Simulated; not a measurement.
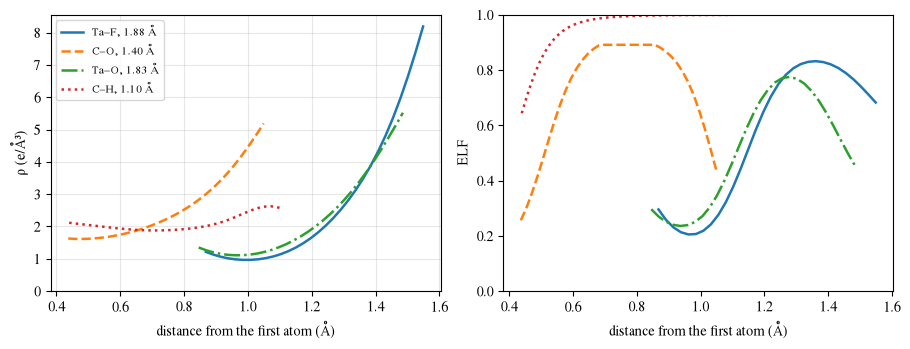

Figure 1: CH3F4OTa. Electron density and electron localisation function along straight lines between neighbouring atoms. The curves leave out the atomic cores.

Geometry: PBE0-D4/def2-SVP; core potentials replace the inner electrons of Ta.

Method: isolated molecule in a Gaussian basis; Kohn-Sham density functional theory, functional PBE0.

The calculation's input:

```
crystal:
  periodic: [false, false, false]
  atoms:
    - symbol: C
      position_ang: [0.517633, -1.667486, 0.103760]
    - symbol: F
      position_ang: [-2.069216, 1.469127, -0.218668]
    - symbol: F
      position_ang: [-0.068537, 2.173286, -1.661830]
    - symbol: F
      position_ang: [-0.615273, 2.077564, 1.806667]
    - symbol: F
      position_ang: [1.501533, 2.231895, 0.366502]
    - symbol: O
      position_ang: [0.178349, -0.310804, 0.087339]
    - symbol: Ta
      position_ang: [-0.204540, 1.476917, 0.076195]
    - symbol: H
      position_ang: [1.603266, -1.773792, 0.246644]
    - symbol: H
      position_ang: [-0.010037, -2.169051, 0.928144]
    - symbol: H
      position_ang: [0.227754, -2.131039, -0.850551]
basis:
  gaussian:
    orbitals: def2-SVPD
hamiltonian:
  xc: {name: PBE0}
output:
  forces: true
  orbitals: {seedname: orbitals}
```

Launched as:

```sh
dft run input.yaml --threads 2 --pin off --max-ram 6090MiB --events-out events.jsonl --progress --plain --runs-dir runs
```

Compare the contacts.

Answer. Ta–F (1.88 Å): ρ is about 1 e/Å³ halfway; the ELF peaks at about 0.85 in the valence shell of F, 0.5 Å from its nucleus, and drops to about 0.20 between the two atoms.
C–O (1.40 Å): ρ is about 2 e/Å³ halfway, with its minimum of 1.6 e/Å³ about 0.5 Å from C; the ELF peaks at about 0.90 between the atoms (a polar covalent bond).
Ta–O (1.83 Å): ρ at the midpoint is about 1.2 e/Å³; the ELF peaks at about 0.80 in the valence shell of O, 0.5 Å from its nucleus, and drops to about 0.25 between the two atoms.
C–H (1.10 Å): ρ at the midpoint is about 2 e/Å³; the ELF climbs to about 1 towards the hydrogen, as it does in any bond to H: an ordinary covalent bond to hydrogen.

Cost: the run behind this (10 atoms in its input) needed 9.3 s of wall time on 2 threads of Arm Neoverse V2. The host was shared with other jobs. The program was a development build.
